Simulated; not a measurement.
# Work function of 1T-PtSeTe bilayer

1T-PtSeTe bilayer between vacuum on both sides (PBE-D3(BJ), 12 × 12 k-points in the plane). The curve is the electrostatic potential energy of an electron, averaged over planes parallel to the surface; zero is the Fermi level.

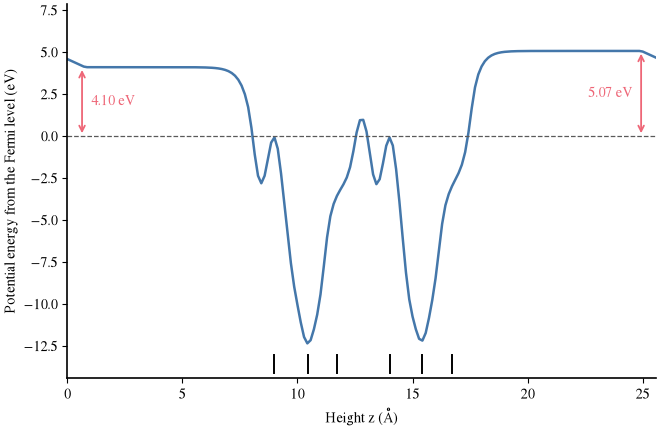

Away from the layers the potential is flat, and its height above the Fermi level is the work function: 5.07 eV on the upper face and 4.10 eV on the lower one. The difference of 0.97 eV is the step that the slab's dipole makes between its two sides. The kink at the cell's edge is the counter-step of the dipole correction. The ticks at the foot mark the six atomic layers, 7.7 Å from the first to the last. Near the atoms the curve depends on how their cores are smoothed; only its flat parts count here. Whether such a sheet can be made isn't tested here.

Unless a measurement is named, the values are calculated.

Run time: 28 s on 4 threads of Intel Xeon Platinum 8375C at 2.90GHz (Ice Lake), shared host (SCF, bands and DOS, PBE-D3(BJ), TePtSe, 6 atoms, k-mesh 12×12×1, cutoff 420 eV).
